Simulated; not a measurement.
# HfZr₃Te₈: single-point calculation (part 1 of 2)

HfZr₃Te₈ (P-3m1, 12 atoms in the cell), computed with DFT PBE, scalar-relativistic, plane waves, PAW, spin-polarised.

The structure was made by a generator, so it may or may not be a known phase. Figures and captions count atoms from 1; the log counts them from 0 in places.

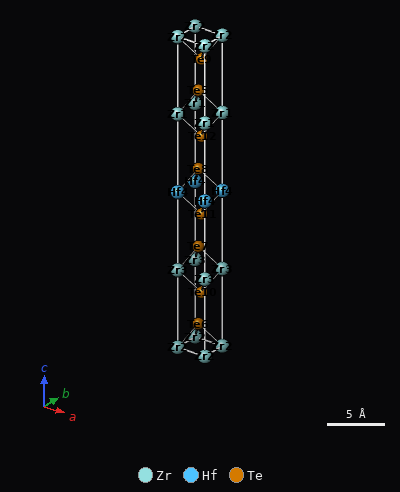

Fig. 1: The structure (ball-and-stick view of the cell of the calculation, seen slightly off an axis; atoms are numbered from 1 in the order of the input). An atom can appear more than once, as a periodic image.

### Input file
```yaml
crystal:
  lattice:
    - [3.9717153, 0.0, 0.0]
    - [-1.9858576, 3.4396063, 0.0]
    - [0.0, 0.0, 28.3462845]
  atoms:
    - { symbol: Zr, position: [0.0, 0.0, 0.751267], spin: 1.0 }
    - { symbol: Zr, position: [0.0, 0.0, 0.0], spin: 1.0 }
    - { symbol: Zr, position: [0.0, 0.0, 0.248733], spin: 1.0 }
    - { symbol: Hf, position: [0.0, 0.0, 0.5] }
    - { symbol: Te, position: [0.3333333, 0.6666667, 0.814803] }
    - { symbol: Te, position: [0.3333333, 0.6666667, 0.063559] }
    - { symbol: Te, position: [0.3333333, 0.6666667, 0.312333] }
    - { symbol: Te, position: [0.3333333, 0.6666667, 0.562595] }
    - { symbol: Te, position: [0.6666667, 0.3333333, 0.936441] }
    - { symbol: Te, position: [0.6666667, 0.3333333, 0.185197] }
    - { symbol: Te, position: [0.6666667, 0.3333333, 0.437405] }
    - { symbol: Te, position: [0.6666667, 0.3333333, 0.687667] }
basis:
  ecutwfc: 420
kpoints:
  mp_grid: { grid: [6, 6, 1] }
hamiltonian:
  xc: pbe
scf:
  occupations: { method: gaussian, width: 0.1 }
  lower_state_search: "off"
output:
  forces: true
  stress: true
  eigenvalues: true
  populations: true
magnetization:
  spin_polarized: true
```

Hardware: 4 threads of Intel Xeon (Granite Rapids), 32 GiB of memory available, shared host.

Run as:
```bash
dft run input.yaml --threads 4 --pin off --max-ram 8192MiB --backend cpu --events-out ev --progress --plain --runs-dir out
```

### Output
```
Engine: dft, x86_64-unknown-linux-gnu
Pseudopotentials: kind: paw
Pseudopotential: Zr, paw, valence charge 12, recommended cutoff 420 eV (normal), Zr.paw
Pseudopotential: Hf, paw, valence charge 26, recommended cutoff 420 eV (normal), Hf.paw
Pseudopotential: Te, paw, valence charge 16, recommended cutoff 420 eV (normal), Te.paw
Functional definition: PBE
  parameter kappa = 0.804
  parameter beta = 0.06672455060314922
  exchange = pbe_x(kappa = kappa, mu = beta*pi^2/3)
  correlation = pbe_c(beta = beta)
Crystal: 12 atoms, lattice volume = 387.242 Å³
Basis set: ecut = 420 eV, 7643 PW (Γ), exchange–correlation on 54×54×384 points (8 copies of the dense FFT grid, shifted against one another)
Bands: 116, of which v1, the nominal top of the filled ones, is band 95 counted from 1 (94 counted from 0)
Symmetry: 12 space group operations
Space group: P-3m1 (ITA 164), of the structure as read, at distance tolerance 7.3e-5 Å
Magnetic group: BNS 164.85 (UNI 1315), of the structure as read, at distance tolerance 7.3e-5 Å
k-points: 7 of 36
Non-local potential: Zr, projectors of the file, l = 0: 3, l = 1: 2, l = 2: 2, l = 3: 2
Non-local potential: Hf, projectors of the file, l = 0: 3, l = 1: 2, l = 2: 2, l = 3: 3
Non-local potential: Te, projectors of the file, l = 0: 2, l = 1: 2, l = 2: 2, l = 3: 2
PAW form: soft (Blöchl's): semilocal exchange-correlation on the pseudo side does not see the compensation charge
PAW one-centre angular grid: Zr, 590 points (default); XC on 64 Gauss nodes
PAW one-centre angular grid: Hf, 590 points (default); XC on 64 Gauss nodes
PAW one-centre angular grid: Te, 590 points (default); XC on 64 Gauss nodes
Starting moments: Σ|m| = 3 μB on 3 of 12 sites
Initial wavefunctions: pseudopotential atomic-orbital guess
Functional: x = pbe(κ = 0.804, μ = 0.2195149727645171), c = pbe(β = 0.06672455060314922)
SCF iter   1: F=—  HF=-84129.492577 eV  |F-HF|=—  |Δ(HF+E_count)|=         —  Δρ=3.17e-2 (↑2.69e-2 ↓3.17e-2)  dr2=2.15e2  dr2_m=7.26e-1  M=0.441 μB ∫|m|=1.067 μB  β_m=0.30  ethr=3.10e-3  ⟨swp⟩=6.4  Hψ=5935  notcnv=0  defer=1
preconditioner: auto → Kerker (q_TF=auto, 2.423 Å⁻¹)  [metal: Δε(μ)=0.050 eV  Ē_g=8.619 eV  σ=0.100 eV  W_gap=0.28  n_scr=110 (ndim 8)  ℏωp=16.7 eV  f_vac=0.029  D(μ)=5.65/eV (n_scr^D=14)]
spin=Collinear: Kerker preconditioning applied to the charge; magnetization (m = ρ↑ − ρ↓) channel mixes plain (no charge-response kernel on spin).
SCF iter   2: F=—  HF=-84125.414676 eV  |F-HF|=—  |Δ(HF+E_count)|=    4.08e0  Δρ=1.88e-2 (↑1.59e-2 ↓1.88e-2)  dr2=4.69e1  dr2_m=4.07e-1  M=0.297 μB ∫|m|=0.857 μB  β_m=0.30  ethr=3.10e-3  ⟨swp⟩=3.0  Hψ=2604  notcnv=0  defer=162
SCF iter   3: F=—  HF=-84123.836148 eV  |F-HF|=—  |Δ(HF+E_count)|=    1.58e0  Δρ=1.16e-2 (↑1.16e-2 ↓1.07e-2)  dr2=1.40e1  dr2_m=2.31e-1  M=0.227 μB ∫|m|=0.647 μB  β_m=0.30  ethr=3.10e-3  ⟨swp⟩=2.1  Hψ=1914  notcnv=0  defer=177
SCF iter   4: F=—  HF=-84123.245994 eV  |F-HF|=—  |Δ(HF+E_count)|=   5.90e-1  Δρ=9.18e-3 (↑9.18e-3 ↓6.24e-3)  dr2=3.31e0  dr2_m=1.32e-1  M=0.092 μB ∫|m|=0.516 μB  β_m=0.30  ethr=3.10e-3  ⟨swp⟩=2.6  Hψ=2245  notcnv=0  defer=169
SCF iter   5: F=—  HF=-84122.995729 eV  |F-HF|=—  |Δ(HF+E_count)|=   2.50e-1  Δρ=5.50e-3 (↑4.15e-3 ↓5.50e-3)  dr2=5.21e-1  dr2_m=6.15e-2  M=0.196 μB ∫|m|=0.513 μB  β_m=0.30  ethr=1.74e-3  ⟨swp⟩=2.6  Hψ=2100  notcnv=0  defer=165
SCF iter   6: F=—  HF=-84122.992534 eV  |F-HF|=—  |Δ(HF+E_count)|=   3.19e-3  Δρ=4.08e-3 (↑2.99e-3 ↓4.08e-3)  dr2=5.16e-1  dr2_m=3.47e-2  M=0.158 μB ∫|m|=0.432 μB  β_m=0.30  ethr=2.74e-4  ⟨swp⟩=1.5  Hψ=1785  notcnv=0  defer=158
SCF iter   7: F=—  HF=-84123.003068 eV  |F-HF|=—  |Δ(HF+E_count)|=   1.05e-2  Δρ=2.80e-3 (↑2.65e-3 ↓2.80e-3)  dr2=5.67e-1  dr2_m=2.01e-2  M=0.123 μB ∫|m|=0.359 μB  β_m=0.30  ethr=2.71e-4  ⟨swp⟩=2.0  Hψ=1738  notcnv=0  defer=158
Mixer restart at iter 7: flushing history
spin-set hold released at iteration 7 (site moments contracting): the magnetisation degrees of freedom join the quasi-Newton model from the next iteration; the mixer history was flushed
SCF iter   8: F=—  HF=-84123.003596 eV  |F-HF|=—  |Δ(HF+E_count)|=   5.28e-4  Δρ=2.06e-3 (↑1.92e-3 ↓2.06e-3)  dr2=3.69e-1  dr2_m=1.12e-2  M=0.114 μB ∫|m|=0.310 μB  β_m=0.65  ethr=2.71e-4  ⟨swp⟩=1.0  Hψ=1462  notcnv=0  defer=158
SCF iter   9: F=—  HF=-84123.009825 eV  |F-HF|=—  |Δ(HF+E_count)|=   6.23e-3  Δρ=4.70e-4 (↑4.70e-4 ↓4.13e-4)  dr2=1.40e-1  dr2_m=2.44e-4  M=0.053 μB ∫|m|=0.126 μB  β_m=0.62  ethr=1.94e-4  ⟨swp⟩=1.3  Hψ=1467  notcnv=0  defer=158
SCF iter  10: F=—  HF=-84123.009159 eV  |F-HF|=—  |Δ(HF+E_count)|=   6.66e-4  Δρ=3.89e-4 (↑3.89e-4 ↓3.86e-4)  dr2=5.70e-2  dr2_m=1.86e-4  M=0.023 μB ∫|m|=0.051 μB  β_m=0.73  ethr=7.35e-5  ⟨swp⟩=1.0  Hψ=1462  notcnv=0  defer=158
SCF iter  11: F=—  HF=-84123.008273 eV  |F-HF|=—  |Δ(HF+E_count)|=   8.86e-4  Δρ=2.61e-4 (↑2.37e-4 ↓2.61e-4)  dr2=1.91e-2  dr2_m=1.48e-4  M=-0.015 μB ∫|m|=0.041 μB  β_m=0.69  ethr=3.00e-5  ⟨swp⟩=2.0  Hψ=1843  notcnv=0  defer=158
SCF iter  12: F=—  HF=-84123.007345 eV  |F-HF|=—  |Δ(HF+E_count)|=   9.28e-4  Δρ=1.59e-4 (↑1.29e-4 ↓1.59e-4)  dr2=1.49e-3  dr2_m=5.27e-5  M=-0.024 μB ∫|m|=0.055 μB  β_m=0.84  ethr=1.01e-5  ⟨swp⟩=2.1  Hψ=1635  notcnv=0  defer=156
SCF iter  13: F=—  HF=-84123.007600 eV  |F-HF|=—  |Δ(HF+E_count)|=   2.55e-4  Δρ=7.79e-5 (↑7.79e-5 ↓6.11e-5)  dr2=6.57e-4  dr2_m=8.39e-6  M=-0.012 μB ∫|m|=0.026 μB  β_m=0.83  ethr=7.84e-7  ⟨swp⟩=2.0  Hψ=2707  notcnv=0  defer=157
SCF iter  14: F=—  HF=-84123.007617 eV  |F-HF|=—  |Δ(HF+E_count)|=   1.67e-5  Δρ=3.14e-5 (↑2.86e-5 ↓3.14e-5)  dr2=6.03e-5  dr2_m=1.49e-6  M=-0.006 μB ∫|m|=0.012 μB  β_m=0.92  ethr=3.46e-7  ⟨swp⟩=1.5  Hψ=1586  notcnv=0  defer=157
SCF iter  15: F=—  HF=-84123.007838 eV  |F-HF|=—  |Δ(HF+E_count)|=   2.21e-4  Δρ=1.44e-5 (↑1.43e-5 ↓1.44e-5)  dr2=4.66e-5  dr2_m=8.88e-8  M=-0.001 μB ∫|m|=0.003 μB  β_m=0.96  ethr=3.17e-8  ⟨swp⟩=2.0  Hψ=2911  notcnv=0  defer=160
SCF iter  16: F=—  HF=-84123.007840 eV  |F-HF|=—  |Δ(HF+E_count)|=   1.72e-6  Δρ=1.03e-5 (↑6.57e-6 ↓1.03e-5)  dr2=3.89e-6  dr2_m=6.60e-8  M=0.001 μB ∫|m|=0.002 μB  β_m=0.88  ethr=2.45e-8  ⟨swp⟩=2.0  Hψ=2344  notcnv=0  defer=160
SCF iter  17: F=—  HF=-84123.007840 eV  |F-HF|=—  |Δ(HF+E_count)|=   2.32e-8  Δρ=5.41e-6 (↑5.41e-6 ↓3.77e-6)  dr2=1.18e-6  dr2_m=5.04e-8  M=0.001 μB ∫|m|=0.002 μB  β_m=0.94  ethr=2.05e-9  ⟨swp⟩=2.0  Hψ=2025  notcnv=0  defer=160
SCF iter  18: F=—  HF=-84123.007840 eV  |F-HF|=—  |Δ(HF+E_count)|=   1.82e-7  Δρ=2.93e-6 (↑2.92e-6 ↓2.93e-6)  dr2=1.52e-7  dr2_m=1.82e-8  M=0.001 μB ∫|m|=0.001 μB  β_m=0.89  ethr=6.20e-10  ⟨swp⟩=2.1  Hψ=1709  notcnv=0  defer=160
iter 19 did not close the SCF: its close was put off for a magnetic moment that had not settled (scf_convergence_deferred on its scf_iter line)
SCF iter  19: F=-84123.007840 eV  HF=-84123.007840 eV  |F-HF|=6.74e-8  |Δ(HF+E_count)|=   6.46e-8  Δρ=1.18e-6 (↑1.18e-6 ↓9.85e-7)  dr2=6.44e-8  dr2_m=3.31e-9  M=0.000 μB ∫|m|=0.001 μB  β_m=0.80  ethr=5.26e-11  ⟨swp⟩=13.1  Hψ=8280  notcnv=0
iter 20 did not close the SCF: its close was put off for a magnetic moment that had not settled (scf_convergence_deferred on its scf_iter line)
SCF iter  20: F=-84123.007840 eV  HF=-84123.007840 eV  |F-HF|=6.55e-9  |Δ(HF+E_count)|=   7.49e-9  Δρ=5.72e-7 (↑5.72e-7 ↓5.69e-7)  dr2=6.41e-9  dr2_m=8.68e-10  M=0.000 μB ∫|m|=0.000 μB  β_m=0.74  ethr=3.39e-11  ⟨swp⟩=1.8  Hψ=4602  notcnv=0
SCF iter  21: F=-84123.007840 eV  HF=-84123.007840 eV  |F-HF|=1.60e-9  |Δ(HF+E_count)|=   3.35e-9  Δρ=1.46e-7 (↑1.46e-7 ↓1.41e-7)  dr2=2.20e-9  dr2_m=3.14e-11  M=0.000 μB ∫|m|=0.000 μB  ethr=3.37e-12  ⟨swp⟩=1.0  Hψ=4474  notcnv=0
WARN: the starting moments were not kept: the SCF closed with an absolute magnetisation of 4.3e-5 μB, where they sum to 3 μB in size (3 sites). That is at most 0.1 of that sum. Measured as dr2_m measures the in/out step, that magnetisation stands 4.3e-11 eV from none, at or under the dr2_threshold of 1.0e-7 eV: it is no larger than a step whose dr2_m would equal this threshold. The system may hold no moment; this SCF shows only that its start led to no more than that. To try another start: raise the starting moments (crystal.atoms[].spin, magnetization.per_species, magnetization.initial_magnetization, or on a non-collinear deck that types none of these the spinor_matrix: blocks that start its atoms; where the total moment is fixed, keep their sum and leave initial_magnetization as it is; typed ones take the place of any that the run laid by itself, positive ones on a crystal's lanthanoids without a Hubbard term where scf.initial_density.shell_occupations: [] is typed) or, if the notice of its spin-set hold's release reads "site moments contracting" or "site moments show no strong build", lengthen the hold (scf.mixing.spin_hold: { on: { confirm: 4 } }). Each may lead to a state that holds a moment. A second SCF, from the converged charge density, with the starting moments and any scf.initial_density.shell_occupations laid on it anew, would have followed, and was not run: the deck does not ask for one (magnetization.retry_lost_moments is false, the default). To let it run, set magnetization.retry_lost_moments: true and run the deck again, where that key's refused combinations let it; where memory then withholds it, that run's warning says so.
SCF 1 converged in 21 iterations: F = -84123.007840 eV  dr2 = 2.20e-9
  greatest PAW one-centre occupation: 0.998 electrons in one spin orbital (limit 2), on the Hf atom at site 3 (counted from 0), in its partial waves of l = 0
```

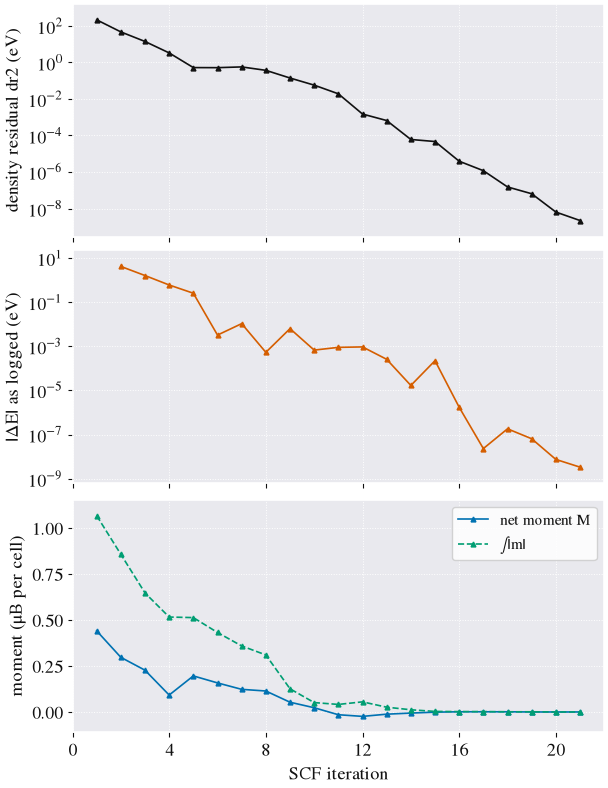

Fig. 2: Convergence of the self-consistent field: density residual dr2, size of the energy change and magnetic moment against the SCF iteration. The residual falls almost steadily, with no more than small rises. The net moment goes from 0.4 to 0.0 μB per cell, and ∫|m| falls to zero.

```
SCF converged after 21 iterations
Magnetization: 0.0000 μB (95.0000 up, 95.0000 down)
Absolute magnetization: 0.0000 μB (∫|ρ↑−ρ↓|, with the PAW one-centre terms)
Spin contamination: 0.0000 ħ² per cell (⟨S²⟩ above its minimum at these occupations)
Per-site moments (μB) at R_I (Å): [(6.3766818058078325e-6, 1.202761824526233), (1.9862360740227216e-6, 1.2029279578932182), (6.37668180578346e-6, 1.2027618245262328), (3.018446460393318e-6, 1.195996866752145), (-1.1574119054368035e-6, 1.202761824526233), (-1.1485148272520956e-7, 1.2029279578932182), (-1.123388584842601e-6, 1.2032242008693905), (-7.524533923708464e-7, 1.195996866752145), (-1.1485148259331451e-7, 1.2029279578932188), (-1.1574119053913659e-6, 1.2027618245262328), (-7.524533923290112e-7, 1.1959968667521457), (-1.1233885848017525e-6, 1.2032242008693905)]
Free energy (F): -84123.007840 eV
Harris-Foulkes:  -84123.007840 eV  (|F-HF|=1.60e-9)
Internal energy: -84122.986027 eV  (E = F + TS)
E sigma→0 (E₀):  -84122.996933 eV
Entropy (-TS):   -0.021813 eV (-1.818 meV/atom)
Fermi energy:    9.219165 eV
--- Per-component energies (eV) ---
  E_band       = -2728.945140
  E_kinetic    = 2857.597378
  E_local      = -25840.803776  (includes V_loc(G=0)·N_el)
  E_nonlocal   = -3486.983012
  E_hartree    = 13634.218717
  E_xc         = -1777.375152
  E_vxc        = -1669.456730  (∫ρ·V_xc dr)
  E_paw        = -53088.647189  (= ΣΔE_a)
  E_vpaw       = -1857.730074  (= ΣTr[D̂ρ^β])
  E_aug_tail   = -0.001427  (compensation charges beyond the density's cutoff)
  E_ewald      = -16420.991567
  E_smearing   = -0.021813  (= −TS)
  E_closure    = -0.000000  (closes the sum)
  Σ components = -84123.007840   (vs F -84123.007840, Δ=0.00e0)
```

Cost: the PBE single point behind this (12 atoms in its input) took 11 s on 4 threads of Intel Xeon 6975P-C (Granite Rapids). The machine was shared, and the program was a development build.
